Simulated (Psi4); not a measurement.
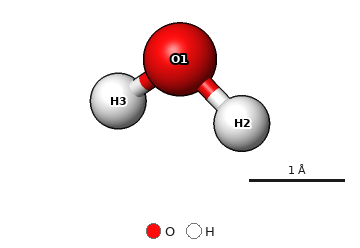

*The structure (ball-and-stick view, seen at a tilt; atoms are numbered from 1 in the order of the input).*

Bond lengths as drawn: H–O 0.96 Å.

Run report: H2O, property calculation

- system: H2O, SMILES O
- method: wB97X-D/def2-TZVP, RKS (Psi4 1.11)

The geometry comes from this level: PBE0-D4/def2-TZVP.

**Input (calc.dat)**
```
memory 1600 MB

molecule geom {
  0 1
  O     -0.302700     0.200200    -0.140600
  H      0.466500     0.548400     0.315300
  H     -0.163800    -0.748600    -0.174700
  symmetry c1
}

set globals {
  basis                def2-TZVP
  puream               true
  scf_type             pk
  dft_radial_points    99
  dft_spherical_points 590
}

result, w = energy("wb97x-d", return_wfn=True)
oeprop(w, "DIPOLE", "QUADRUPOLE", "MULLIKEN_CHARGES", "LOWDIN_CHARGES", title="WB97X-D")
print_variables()
```

Launch command:
```bash
psi4 -i calc.dat -o calc.out -n 1
```

**What the program printed**
```
Psi4 1.11 release

   => Loading Basis Set <=

    Name: DEF2-TZVP
    Role: ORBITAL
    Keyword: BASIS

   => WB97X-D: Empirical Dispersion <=

    Chai and Head-Gordon Dispersion Correction

        s6 =       1.000000

         ---------------------------------------------------------
                                   SCF
                              RKS Reference
                        1 Threads,   1525 MiB Core
         ---------------------------------------------------------

  ==> Geometry <==

    Molecular point group: c1
    Full point group: Cs

    Geometry (in Angstrom), charge = 0, multiplicity = 1:

       Center              X                  Y                   Z               Mass
    ------------   -----------------  -----------------  -----------------  -----------------
         O           -0.055925643038     0.033779815022    -0.000000000000    15.994914619570
         H            0.837534416035     0.383759547066     0.000000000000     1.007825032230
         H            0.050046123072    -0.919869724792    -0.000000000000     1.007825032230

  Running in c1 symmetry.

  Rotational constants: A =     27.63130  B =     14.42217  C =      9.47611 [cm^-1]
  Rotational constants: A = 828365.51350  B = 432365.83576  C = 284086.65158 [MHz]
  Nuclear repulsion =    9.171300754468179

  Charge       = 0
  Multiplicity = 1
  Electrons    = 10
  Nalpha       = 5
  Nbeta        = 5

  ==> Algorithm <==

  SCF Algorithm Type is PK.
  DIIS enabled.
  MOM disabled.
  Fractional occupation disabled.
  Guess Type is SAD.
  Energy threshold   = 1.00e-06
  Density threshold  = 1.00e-06
  Integral threshold = 1.00e-12

  ==> Primary Basis <==

  Basis Set: DEF2-TZVP
    Blend: DEF2-TZVP
    Number of shells: 19
    Number of basis functions: 43
    Number of Cartesian functions: 48
    Spherical Harmonics?: true
    Max angular momentum: 3

  ==> DFT Potential <==

   => LibXC <=

    Version 7.1.2

   => Composite Functional: WB97X-D <=

    wB97X-D Hyb-GGA Exchange-Correlation Functional

    Deriv               =              1
    GGA                 =           TRUE
    Meta                =          FALSE

    Exchange Hybrid     =           TRUE
    MP2 Hybrid          =          FALSE

   => Exchange-Correlation Functionals <=

    1.0000   wB97X-D range-separated functional

   => Exact (HF) Exchange <=

    0.7780            HF,LR [omega = 0.2000]
    0.2220               HF

   => LibXC Density Thresholds  <==

    XC_HYB_GGA_XC_WB97X_D:  1.00E-14

   => Molecular Quadrature <=

    Radial Scheme          =       TREUTLER
    Pruning Scheme         =           NONE
    Nuclear Scheme         =       TREUTLER

    Blocking Scheme        =         OCTREE
    BS radius alpha        =              1
    Pruning alpha          =              1
    Radial Points          =             99
    Spherical Points       =            590
    Total Points           =         170328
    Total Blocks           =           1304
    Max Points             =            256
    Max Functions          =             43
    Weights Tolerance      =       1.00E-15

  ==> Integral Setup <==

  Using in-core PK algorithm.
   Calculation information:
      Number of atoms:                   3
      Number of AO shells:              19
      Number of primitives:             32
      Number of atomic orbitals:        48
      Number of basis functions:        43

      Integral cutoff                 1.00e-12
      Number of threads:                 1

  Performing in-core PK
  Using 1343793 doubles for integral storage.
  We computed 18145 shell quartets total.
  Whereas there are 18145 unique shell quartets.

  Computing range-separated integrals for PK
  We computed 18145 wK shell quartets total.
  Whereas there are 18145 wK unique shell quartets.

  ==> DiskJK: Disk-Based J/K Matrices <==

    J tasked:                  Yes
    K tasked:                  Yes
    wK tasked:                 Yes
    Omega:               2.000E-01
    Memory [MiB]:              939
    Schwarz Cutoff:          1E-12

  Cached 100.0% of DFT collocation blocks in 0.200 [GiB].

  Minimum eigenvalue in the overlap matrix is 8.3867894098E-03.
  Reciprocal condition number of the overlap matrix is 1.6350896639E-03.
    Using symmetric orthogonalization.

  ==> Pre-Iterations <==

  SCF Guess: Superposition of Atomic Densities via on-the-fly atomic UHF (no occupation information).

   -------------------------
    Irrep   Nso     Nmo
   -------------------------
     A         43      43
   -------------------------
    Total      43      43
   -------------------------

  ==> Iterations <==

                        Total Energy        Delta E     RMS |[F,P]|

   @RKS iter SAD:   -75.99327960933454   -7.59933e+01   0.00000e+00
   @RKS iter   1:   -76.29827499379265   -3.04995e-01   1.48551e-02 DIIS/ADIIS
   @RKS iter   2:   -76.27322866577222    2.50463e-02   1.66179e-02 DIIS/ADIIS
   @RKS iter   3:   -76.43755248135685   -1.64324e-01   3.48122e-04 DIIS/ADIIS
   @RKS iter   4:   -76.43767712772284   -1.24646e-04   1.26629e-04 DIIS/ADIIS
   @RKS iter   5:   -76.43768808200373   -1.09543e-05   2.18067e-05 DIIS
   @RKS iter   6:   -76.43768843082712   -3.48823e-07   2.00034e-06 DIIS
   @RKS iter   7:   -76.43768843779351   -6.96639e-09   3.55942e-07 DIIS
  Energy and wave function converged.

  ==> Post-Iterations <==

   Electrons on quadrature grid:
      Ntotal   =    9.9999999842 ; deviation = -1.580e-08

    Orbital Energies [Eh]
    ---------------------

    Doubly Occupied:

       1A    -19.246739     2A     -1.112399     3A     -0.620313
       4A     -0.475552     5A     -0.400453

    Virtual:

       6A      0.103683     7A      0.176092     8A      0.447443
       9A      0.496420    10A      0.520236    11A      0.528044
      12A      0.659596    13A      0.678229    14A      1.251396
      15A      1.272629    16A      1.382748    17A      1.614362
      18A      1.726180    19A      1.836739    20A      2.070364
      21A      2.144724    22A      2.192076    23A      2.371365
      24A      2.473879    25A      2.678742    26A      2.703851
      27A      2.716959    28A      2.876843    29A      3.730765
      30A      4.027063    31A      5.189509    32A      5.289874
      33A      5.470293    34A      5.493280    35A      5.557291
      36A      6.133978    37A      6.316532    38A      6.398737
      39A      6.463156    40A      6.513055    41A      7.002330
      42A      7.078520    43A     43.356976

    Final Occupation by Irrep:
              A
    DOCC [     5 ]
    NA   [     5 ]
    NB   [     5 ]

  @RKS Final Energy:   -76.43768843779351

   => Energetics <=

    Nuclear Repulsion Energy =              9.1713007544681791
    One-Electron Energy =                -123.1011281734987790
    Two-Electron Energy =                  43.9805530316441917
    DFT Exchange-Correlation Energy =      -6.4883863271045970
    Empirical Dispersion Energy =          -0.0000277233025090
    VV10 Nonlocal Energy =                  0.0000000000000000
    Total Energy =                        -76.4376884377935113

Computation Completed

Properties will be evaluated at   0.000000,   0.000000,   0.000000 [a0]

Properties computed using the SCF density matrix

 Multipole Moments:

 ------------------------------------------------------------------------------------
     Multipole            Electronic (a.u.)      Nuclear  (a.u.)        Total (a.u.)
 ------------------------------------------------------------------------------------

 L = 1.  Multiply by 2.5417464519 to convert [e a0] to [Debye]
 Dipole X            :         -0.1269507            0.8318109            0.7048602
 Dipole Y            :          0.0766654           -0.5024246           -0.4257592
 Dipole Z            :         -0.0000000            0.0000000           -0.0000000
 Magnitude           :                                                    0.8234675

 ------------------------------------------------------------------------------------

	total time  =          4 seconds =       0.07 minutes

Properties will be evaluated at   0.000000,   0.000000,   0.000000 [a0]

Properties computed using the WB97X-D density matrix

 Multipole Moments:

 ------------------------------------------------------------------------------------
     Multipole            Electronic (a.u.)      Nuclear  (a.u.)        Total (a.u.)
 ------------------------------------------------------------------------------------

 L = 1.  Multiply by 2.5417464519 to convert [e a0] to [Debye]
 Dipole X            :         -0.1269507            0.8318109            0.7048602
 Dipole Y            :          0.0766654           -0.5024246           -0.4257592
 Dipole Z            :         -0.0000000            0.0000000           -0.0000000
 Magnitude           :                                                    0.8234675

 L = 2.  Multiply by 1.3450342976 to convert [e a0^2] to [Debye ang]
 Quadrupole XX       :         -6.7359753            2.6032703           -4.1327050
 Quadrupole XY       :         -0.3476266            0.9294148            0.5817882
 Quadrupole XZ       :         -0.0000000            0.0000000           -0.0000000
 Quadrupole YY       :         -7.1012979            3.5802079           -3.5210901
 Quadrupole YZ       :          0.0000000            0.0000000            0.0000000
 Quadrupole ZZ       :         -5.5854521            0.0000000           -5.5854521
 Traceless XX        :         -0.2617335            0.5421109            0.2803774
 Traceless YY        :         -0.6270561            1.5190485            0.8919923
 Traceless ZZ        :          0.8887897           -2.0611594           -1.1723697

 ------------------------------------------------------------------------------------
  Mulliken Charges: (a.u.)
   Center  Symbol    Alpha    Beta     Spin     Total
       1     O     4.32790  4.32790  0.00000 -0.65581
       2     H     0.33605  0.33605  0.00000  0.32791
       3     H     0.33605  0.33605  0.00000  0.32790

   Total alpha =  5.00000, Total beta =  5.00000, Total charge =  0.00000

  Lowdin Charges: (a.u.)
   Center  Symbol    Alpha    Beta     Spin     Total
       1     O     4.15475  4.15475  0.00000 -0.30951
       2     H     0.42262  0.42262  0.00000  0.15477
       3     H     0.42263  0.42263  0.00000  0.15474

  Total alpha =  5.00000, Total beta =  5.00000, Total charge =  0.00000

  Variable Map:
  ----------------------------------------------------------------------------
  "CURRENT ENERGY"                       =>     -76.437688437794
  "CURRENT REFERENCE ENERGY"             =>     -76.437688437794
  "DD SOLVATION ENERGY"                  =>       0.000000000000
  "DFT FUNCTIONAL TOTAL ENERGY"          =>     -76.437660714491
  "DFT TOTAL ENERGY"                     =>     -76.437688437794
  "DFT VV10 ENERGY"                      =>       0.000000000000
  "DFT XC ENERGY"                        =>      -6.488386327105
  "DISPERSION CORRECTION ENERGY"         =>      -0.000027723303
  "GRID ELECTRONS ALPHA"                 =>       4.999999992102
  "GRID ELECTRONS BETA"                  =>       4.999999992102
  "GRID ELECTRONS TOTAL"                 =>       9.999999984205
  "NUCLEAR REPULSION ENERGY"             =>       9.171300754468
  "ONE-ELECTRON ENERGY"                  =>    -123.101128173499
  "PCM POLARIZATION ENERGY"              =>       0.000000000000
  "PE ENERGY"                            =>       0.000000000000
  "SCF ITERATION ENERGY"                 =>     -76.437688437794
  "SCF ITERATIONS"                       =>       7.000000000000
  "SCF TOTAL ENERGY"                     =>     -76.437688437794
  "TWO-ELECTRON ENERGY"                  =>      43.980553031644
  "WB97X-D DISPERSION CORRECTION ENERGY" =>      -0.000027723303
  "XC GRID RADIAL POINTS"                =>      99.000000000000
  "XC GRID SPHERICAL POINTS"             =>     590.000000000000
  "XC GRID TOTAL POINTS"                 =>  170328.000000000000

  Array Variable Map:
  ----------------------------------------------------------------------------
  "CURRENT DIPOLE"                       =>       0.704860194184 ... -0.000000000000 1 by 3
  "SCF DIPOLE"                           =>       0.704860194184 ... -0.000000000000 1 by 3
  "SCF TOTAL ENERGIES"                   =>     -75.993279609335 ... -76.437688437794 1 by 8
  "WB97X-D DIPOLE"                       =>       0.704860194184 ... -0.000000000000 1 by 3
  "WB97X-D QUADRUPOLE"                   =>      -4.132705002342 ... -5.585452109215 1 by 6

    Psi4 run time: 0:00:03.77
```

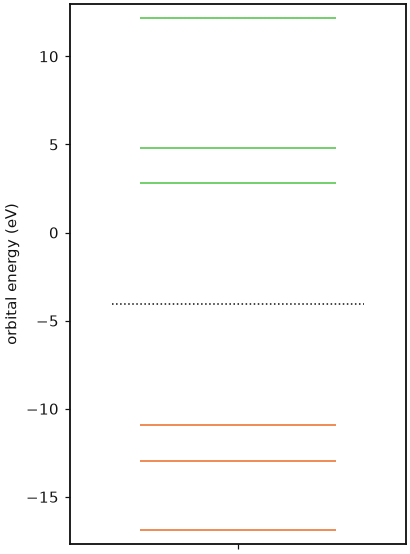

*Orbital energies near the frontier; the dotted line parts filled from empty levels, and levels within 0.02 eV of each other stand side by side.*

Highest filled −10.90 eV, lowest empty 2.82 eV, 13.72 eV apart.

**Key numbers**

| quantity | value |
| --- | --- |
| outcome | converged |
| total energy | −76.437688 hartree |
| dispersion energy | −0.000028 hartree |
| basis functions | 43 |
| HOMO | −10.90 eV |
| LUMO | 2.82 eV |
| dipole moment | 2.09 D |
| hardware | 1 thread of Intel Xeon @ 2.50GHz (Skylake/Cascade Lake), 16 GiB of memory available, shared host |
| wall time | 5.4 s |
| peak memory | 0.43 GiB |
